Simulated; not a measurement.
# F-CC-F chair bilayer (AA) in a perpendicular field, part 2 of 3

Wanted: the out-of-plane response of the F-CC-F chair bilayer (AA). A positive field points along +c.

Plane-wave DFT, PBE-D3(BJ), built-in PAW.

So far. Step 2 (Relaxing the slab): The lattice constant a goes from 2.508 to 2.598 Å.

## Step 3: Atoms held, field 0, start network

A sawtooth potential applies the field, turning back in the middle of the vacuum. With the dipole correction the typed value is the field outside the slab. The induced dipole is small, so the SCF threshold is tight.

The cell differs from the one that the last finished run ended in (c 49.033 → 27.174 Å).

Input file input.yaml:

```yaml
crystal:
  lattice:
    - [2.59785106, 0.0, 0.0]
    - [-1.29892553, 2.2498050132, 0.0]
    - [0.0, 0.0, 27.173601934]
  atoms:
    - { symbol: F, position: [0.6666666667, 0.3333333333, 0.3312037919] }
    - { symbol: C, position: [0.6666666667, 0.3333333333, 0.3816733909] }
    - { symbol: C, position: [0.3333333333, 0.6666666667, 0.3997850301] }
    - { symbol: F, position: [0.3333333333, 0.6666666667, 0.4502433839] }
    - { symbol: F, position: [0.6666666667, 0.3333333333, 0.5497566161] }
    - { symbol: C, position: [0.6666666667, 0.3333333333, 0.6002149699] }
    - { symbol: C, position: [0.3333333333, 0.6666666667, 0.6183266091] }
    - { symbol: F, position: [0.3333333333, 0.6666666667, 0.6687962081] }
kpoints:
  mp_grid: { grid: [24, 24, 1] }
  band_path:
    path: [[0, 0, 0], [0.5, 0, 0], [0.33333333, 0.33333333, 0], [0, 0, 0]]
    npoints: 16
hamiltonian:
  xc: pbe
  dispersion: d3bj
scf:
  occupations: { method: fermi_dirac, width: 0.02585 }
  convergence: { dr2_threshold: 1.0e-10 }
efield:
  axis: 3
  dipole_correction: true
  ramp_position: 0.97
  ramp_width: 0.06
  amplitude: 0
output:
  dos: { projected: true, e_range: [-6, 5] }
  write_potential: true
  write_density: true
  volumetric_format: npy
  elf: true
```

On the command line:

```console
$ dft run input.yaml --threads 2 --pin off --max-ram 3072MiB --backend cpu --events-out ev --progress --plain --runs-dir out
```

Numbers of over 12 decimals in the logs are rounded to 6 here.

Output:

```text
[...]
Crystal: 8 atoms, lattice volume = 158.820 Å³
Basis set: ecut = 420 eV, 3181 PW (Γ)
Bands: 30, of which v1, the nominal top of the filled ones, is band 22 counted from 1 (21 counted from 0)
Symmetry: 6 space group operations
k-points: 61 of 576 (time reversal used)
[...]
SCF iter   1: F=—  HF=-4233.271822 eV  |F-HF|=—  |Δ(HF+E_count)|=         —  Δρ=5.99e-3  dr2=2.31e-2  ethr=1.77e-3  p=0.000 e·Å  D=1.96e-13 V/Å  ΔV_dip=-0.00 eV  dr2_dipole=9.44e-10  V_vac-E_F(+/−)=5.98/5.98 eV  ⟨swp⟩=8.5  Hψ=9884  notcnv=0  defer=5
efield: sawtooth ramp at fractional position 0.9700 (set: `efield.ramp_position`, or a place that a band, a saddle search or an elastic batch's reference lends), width 0.0600; the density the first Hamiltonian is built on has a dipole p = 0.000 e·Å; the dipole correction subtracts the counter field D = 1.96e-13 V/Å, which shifts the + side's vacuum level by -0.00 eV against the − side's; the planar-averaged density in the ramp window peaks in size at 1.7e-5 e/Å³
[...]
SCF iter   2: F=—  HF=-4233.268958 eV  |F-HF|=—  |Δ(HF+E_count)|=   2.86e-3  Δρ=2.58e-3  dr2=5.25e-3  ethr=5.25e-5  p=0.000 e·Å  D=1.15e-5 V/Å  ΔV_dip=-0.00 eV  dr2_dipole=2.22e-9  V_vac-E_F(+/−)=6.06/6.06 eV  ⟨swp⟩=3.0  Hψ=3898  notcnv=0  defer=192
[...]
SCF iter  10: F=-4233.269172 eV  HF=-4233.269172 eV  |F-HF|=5.46e-12  |Δ(HF+E_count)|=  9.46e-11  Δρ=1.57e-7  dr2=2.56e-11  ethr=1.00e-12  p=0.000 e·Å  D=3.63e-7 V/Å  ΔV_dip=-0.00 eV  dr2_dipole=2.16e-12  V_vac-E_F(+/−)=6.13/6.13 eV  ⟨swp⟩=11.0  Hψ=7523  notcnv=0
SCF 1 converged in 10 iterations: F = -4233.269172 eV  dr2 = 2.56e-11
[...]
NSCF: frozen V_eff on 49 k-points
efield: sawtooth ramp at fractional position 0.9700 (kept from the solve that this one continues, or follows in the run), width 0.0600; the density the first Hamiltonian is built on has a dipole p = 0.000 e·Å; the dipole correction subtracts the counter field D = 3.63e-7 V/Å, which shifts the + side's vacuum level by -0.00 eV against the − side's; the planar-averaged density in the ramp window peaks in size at 2.0e-5 e/Å³
[...]
SCF converged after 10 iterations
Free energy (F): -4233.269172 eV
[...]
Internal energy: -4233.269172 eV  (E = F + TS)
E sigma→0 (E₀):  -4233.269172 eV
Fermi energy:    -0.772268 eV
Dipole field:    D = -0.000002 V/Å  (p = -0.000002 e·Å, saw-weighted, corrected)
Work function:   Φ+ = 6.1263 eV   Φ− = 6.1262 eV
Levels:          The Fermi level and band energies are counted from a zero that moves with the ramp; work functions are not
[...]
--- Band table (eV; the first three rows and the last of 61) ---
  k-point 0: bands = [... 18 lower, -2.3443, -2.3443, -2.3384, -2.3384, 0.7516, 1.0228, 5.0518, 5.0611, ... 4 higher]
  k-point 1: bands = [... 18 lower, -2.4718, -2.4653, -2.3891, -2.3825, 0.8552, 1.1277, 5.0600, 5.0732, ... 4 higher]
  k-point 2: bands = [... 18 lower, -2.8071, -2.8008, -2.5115, -2.5033, 1.1211, 1.3934, 5.0988, 5.1119, ... 4 higher]
  k-point 60: bands = [... 18 lower, -5.9744, -5.9744, -5.3788, -5.3094, 6.5835, 6.5835, 6.6405, 6.6405, ... 4 higher]
```

The job ended after 53 s (2 threads of Intel Xeon at 2.50GHz (Skylake/Cascade Lake), shared host; peak memory 0.58 GiB).

In the SCF lines HF is the Harris–Foulkes energy and dr2 the Hartree energy of the density residual, in eV; the loop may stop once dr2 is under the threshold and the program's other checks hold. Hψ counts applications of the Hamiltonian.

Numbers from this step:

| Item | Value |
| --- | --- |
| dipole along the normal | -1.63e-6 e·Å |
| gap along the path | 3.090 eV |
| smallest direct gap along the path | 3.090 eV |
| ionisation energy, upper face | 7.692 eV |
| electron affinity, upper face | 4.602 eV |
| gap, the smaller of path and mesh | 3.090 eV |

Running mean over a fixed 2.7 Å (it still follows the layers) of the planar mean; the ramp of the sawtooth is left out. Electron's electrostatic potential energy less the Fermi level against z:

| z (Å) | electron's electrostatic potential energy less the Fermi level (eV) |
| --- | --- |
| 4 | 6.13 |
| 6 | 6.12 |
| 8 | 2.58 |
| 10 | -10.3 |
| 12 | -4.78 |
| 14 | 1.82 |
| 16 | -10.4 |
| 18 | -4.16 |
| 20 | 5.76 |
| 22 | 6.13 |
| 24 | 6.13 |

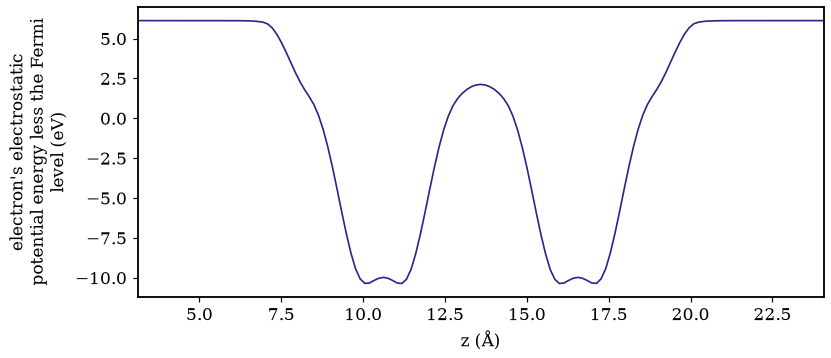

Electron's electrostatic potential energy less the Fermi level, plotted against z.

The density of states has structure finer than the step of the table below, so its rows give means over 0.5 eV, whole bins alone (the curve runs from -6 to 3.51 eV). Peaks (eV: height): -5.53: 14.6, -5.15: 11.8, -3.02: 4.51.

Density of states against energy, zero at the Fermi level of the run, which the smearing sets inside the gap; means over each step:

| energy (eV) | density of states (states/eV a cell) |
| --- | --- |
| -5.5 | 6.85 |
| -5.0 | 7.65 |
| -4.5 | 2.41 |
| -4.0 | 1.92 |
| -3.5 | 2.20 |
| -3.0 | 2.98 |
| -2.5 | 1.60 |
| -2.0 | 1.03 |
| -1.5 | 0.259 |
| -1.0 | 0 |
| -0.5 | 0 |
| 0.0 | 0 |
| 0.5 | 0 |
| 1.0 | 0 |
| 1.5 | 0.0515 |
| 2.0 | 0.294 |
| 2.5 | 0.453 |
| 3.0 | 0.667 |

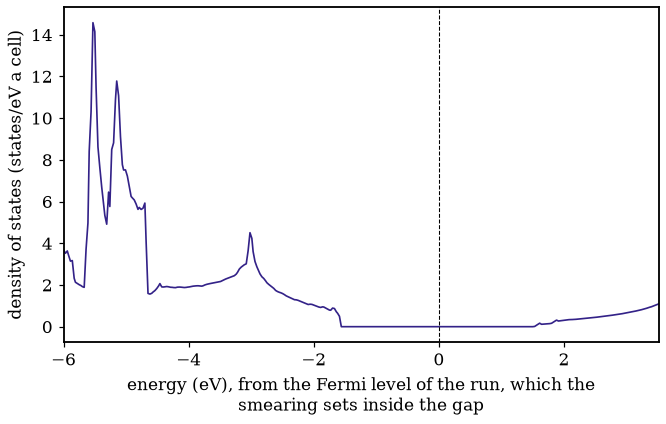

Density of states against energy.

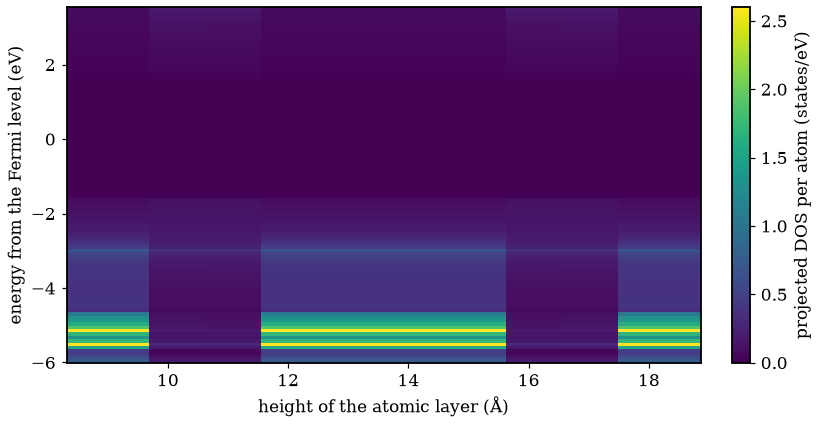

Projected DOS per atom over height of the atomic layer and energy from the Fermi level. Layers: F C C F F C C F from below.

Electronic bands along the path, in eV, zero at the Fermi level of the run, which the smearing sets inside the gap:

| point | band 19 | band 20 | band 21 | band 22 | band 23 | band 24 | band 25 | band 26 |
| --- | --- | --- | --- | --- | --- | --- | --- | --- |
| Γ | -1.57 | -1.57 | -1.57 | -1.57 | 1.52 | 1.80 | 5.82 | 5.83 |
| M | -5.16 | -5.13 | -3.01 | -2.99 | 3.87 | 3.90 | 7.19 | 7.20 |
| K | -5.20 | -5.20 | -4.61 | -4.54 | 7.36 | 7.36 | 7.41 | 7.41 |
| Γ | -1.57 | -1.57 | -1.57 | -1.57 | 1.52 | 1.80 | 5.82 | 5.83 |

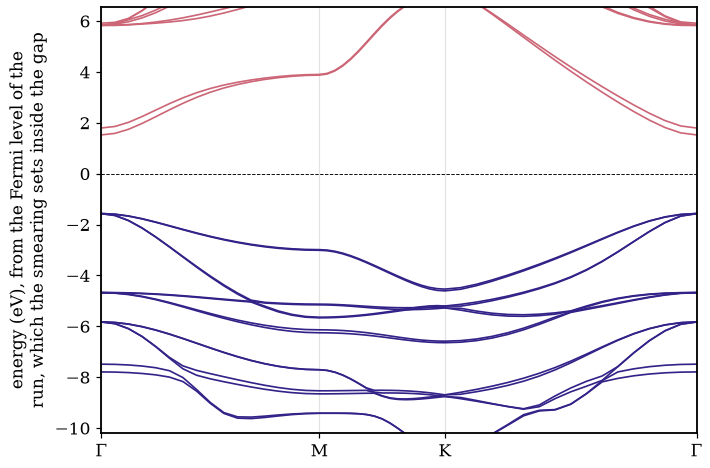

Electronic bands along the path; lines of filled and empty bands in two colours.

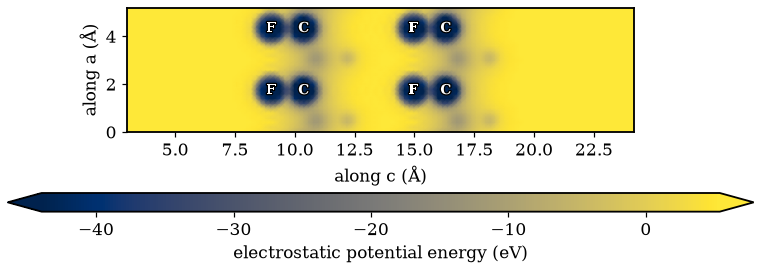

Electrostatic potential energy in the ca plane at fractional y = 0.333, with atoms of F and C within 0.2 Å of it. With pseudopotentials it is smooth inside the atoms' cores, unlike the true potential. The far vacuum is left out of the map.

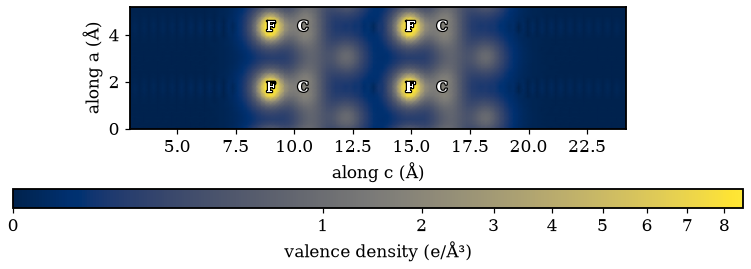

Valence density in the ca plane at fractional y = 0.333, with atoms of F and C within 0.2 Å of it. It is the smooth field of the valence electrons, not physical close to the nuclei. The colour scale is stretched toward low values. The far vacuum is left out of the map.

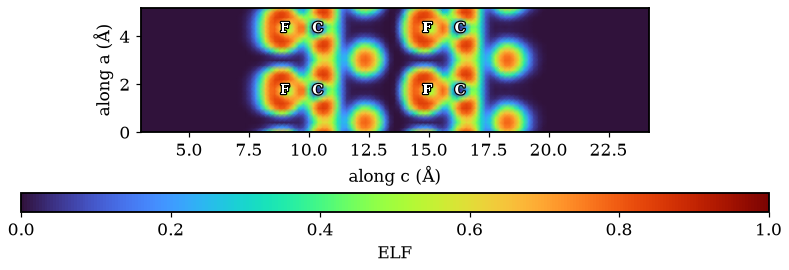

ELF in the ca plane at fractional y = 0.333, with atoms of F and C within 0.2 Å of it. It is the smooth field of the valence electrons, not physical close to the nuclei. The far vacuum is left out of the map.

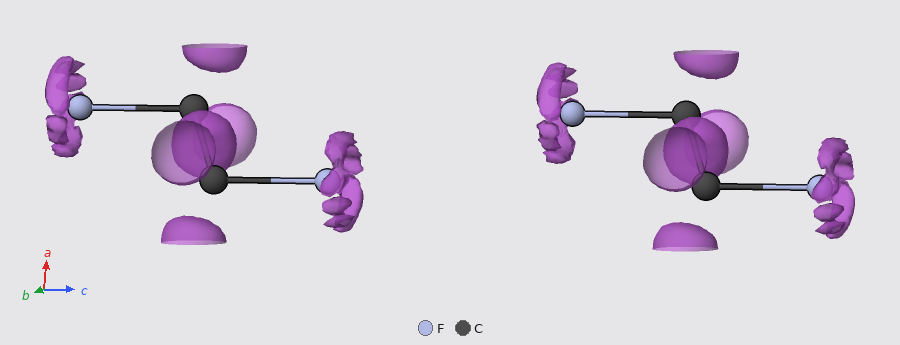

Surface of ELF = 0.85.

The gap is 3.09 eV, with the valence edge 7.69 eV and the conduction edge 4.60 eV under the upper vacuum level.

## Step 4: Single point, field 0.1 V/Å

Edit input.yaml of step 3 so:

```diff
@@ -28,7 +28,6 @@
   dipole_correction: true
-  ramp_position: 0.97
-  ramp_width: 0.06
-  amplitude: 0
+  ramp_position: 0.9363
+  ramp_width: 0.1273
+  amplitude: 0.1
 output:
-  dos: { projected: true, e_range: [-6, 5] }
   write_potential: true
@@ -36,2 +35 @@
   volumetric_format: npy
-  elf: true
```

Output:

```text
[...]
Crystal: 8 atoms, lattice volume = 158.820 Å³
Basis set: ecut = 420 eV, 3181 PW (Γ)
Bands: 30, of which v1, the nominal top of the filled ones, is band 22 counted from 1 (21 counted from 0)
Symmetry: 6 space group operations
k-points: 61 of 576 (time reversal used)
[...]
k-point 0: bands = [... 18 lower, -2.4663, -2.4663, -2.2161, -2.2161, 0.7016, 1.0725, 4.6459, 4.9382, ... 4 higher]
  k-point 1: bands = [... 18 lower, -2.5935, -2.5107, -2.3433, -2.2606, 0.8053, 1.1773, 4.6945, 4.9618, ... 4 higher]
  k-point 2: bands = [... 18 lower, -2.9289, -2.6787, -2.6323, -2.3821, 1.0711, 1.4430, 4.8260, 5.0365, ... 4 higher]
  k-point 60: bands = [... 18 lower, -5.9078, -5.8549, -5.4734, -5.2139, 6.4700, 6.4976, 6.7258, 6.7544, ... 4 higher]
[key lines of the parts left out:]
SCF converged after 12 iterations
Free energy (F): -4233.270285 eV
Fermi energy:    -0.743700 eV
Dipole field:    D = 0.025360 V/Å  (p = 0.022258 e·Å, saw-weighted, corrected)
```

It took 55 s on 2 threads; peak memory 0.56 GiB; 99 s of CPU time.

The dipole is 0.0223 e·Å, and the gap 2.918 eV.

## Step 5: Single point, field -0.1 V/Å

Edit input.yaml of step 4 so:

```diff
@@ -30,3 +30,3 @@
   ramp_width: 0.1273
-  amplitude: 0.1
+  amplitude: -0.1
 output:
```

Output:

```text
[...]
Crystal: 8 atoms, lattice volume = 158.820 Å³
Basis set: ecut = 420 eV, 3181 PW (Γ)
Bands: 30, of which v1, the nominal top of the filled ones, is band 22 counted from 1 (21 counted from 0)
Symmetry: 6 space group operations
k-points: 61 of 576 (time reversal used)
[...]
k-point 0: bands = [... 18 lower, -2.4665, -2.4665, -2.2164, -2.2164, 0.7014, 1.0723, 4.6458, 4.9380, ... 4 higher]
  k-point 1: bands = [... 18 lower, -2.5937, -2.5109, -2.3435, -2.2608, 0.8051, 1.1771, 4.6944, 4.9616, ... 4 higher]
  k-point 2: bands = [... 18 lower, -2.9291, -2.6789, -2.6325, -2.3823, 1.0709, 1.4428, 4.8259, 5.0363, ... 4 higher]
  k-point 60: bands = [... 18 lower, -5.9080, -5.8551, -5.4736, -5.2141, 6.4698, 6.4974, 6.7256, 6.7542, ... 4 higher]
[key lines of the parts left out:]
SCF converged after 12 iterations
Free energy (F): -4233.270285 eV
Fermi energy:    -0.743902 eV
Dipole field:    D = -0.025360 V/Å  (p = -0.022258 e·Å, saw-weighted, corrected)
```

It took 54 s on 2 threads; peak memory 0.57 GiB.

The dipole is -0.0223 e·Å, and the gap 2.918 eV.

## Step 6: Atoms held, field 0.2 V/Å

Edit input.yaml of step 5 so:

```diff
@@ -30,3 +30,3 @@
   ramp_width: 0.1273
-  amplitude: -0.1
+  amplitude: 0.2
 output:
```

Output:

```text
[...]
Crystal: 8 atoms, lattice volume = 158.820 Å³
Basis set: ecut = 420 eV, 3181 PW (Γ)
Bands: 30, of which v1, the nominal top of the filled ones, is band 22 counted from 1 (21 counted from 0)
Symmetry: 6 space group operations
k-points: 61 of 576 (time reversal used)
[...]
k-point 0: bands = [... 18 lower, -2.5911, -2.5911, -2.0909, -2.0909, 0.5993, 1.1734, 4.1482, 4.8131, ... 4 higher]
  k-point 1: bands = [... 18 lower, -2.7183, -2.6355, -2.2181, -2.1353, 0.7031, 1.2781, 4.1991, 4.8309, ... 4 higher]
  k-point 2: bands = [... 18 lower, -3.0536, -2.7570, -2.5533, -2.2568, 0.9687, 1.5439, 4.3488, 4.8799, ... 4 higher]
  k-point 60: bands = [... 18 lower, -5.8105, -5.7074, -5.5949, -5.0901, 6.3323, 6.3881, 6.8349, 6.8916, ... 4 higher]
[key lines of the parts left out:]
SCF converged after 12 iterations
Free energy (F): -4233.273623 eV
Fermi energy:    -0.732231 eV
Dipole field:    D = 0.050721 V/Å  (p = 0.044518 e·Å, saw-weighted, corrected)
```

Run time: 53 s. Hardware: 2 threads; peak memory 0.56 GiB.

The dipole is 0.0445 e·Å, and the gap 2.690 eV.

(Part 2 of 3 ends here.)

[Logs are printed without paths, hosts, clocks, repeated set-up lines and the standing remarks that a program may print on its own settings, such as how far it seeks lower states.]

[Hosts, paths, dates, database ids (printed as entryN), source tags and the programs' standing remarks are cut or masked in the printed files.]

[Maps of the electrostatic potential energy from the program leave out the sawtooth potential of an applied field or a dipole correction, so their vacuum need not be flat; planar profiles and work functions include it.]
